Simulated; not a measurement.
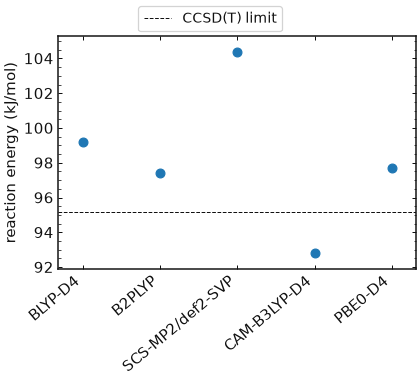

Electronic reaction energy of CH₆B₂S (BCBS) + CH₄ (C) → C₂H₈B₂ (BCBC) + H₂S (S) (SMILES in brackets) at several levels (functionals in def2-TZVPP unless a basis is named), isolated molecules at PBE0-D4 triple-zeta geometries, minima by their frequencies, no zero-point or thermal terms. The line is frozen-core CCSD(T) at the basis limit (MP2 extrapolated from triple and quadruple zeta, plus CCSD(T) less MP2 in a smaller set). B2PLYP holds a correlation term that converges slowly with the basis, so part of the distance to the limit is basis error. No dispersion term is added to B2PLYP. The distance of SCS-MP2/def2-SVP to the limit includes basis error.

Question: What do zero-point energy and temperature add?

Answer: Zero-point change −10.2 kJ/mol; at 298.15 K and 1 bar the CCSD(T) limit plus thermal terms gives an enthalpy of reaction of 86.4 and a free energy of 79.9 kJ/mol (harmonic PBE0-D4 modes, ideal gas).

Question: Which level comes closest to the line (CCSD(T) limit), and which misses most?

Answer: Closest B2PLYP (97.4 kJ/mol), against 95.1 kJ/mol; farthest SCS-MP2/def2-SVP (104.4 kJ/mol).

Caveats: one conformer of each flexible molecule.
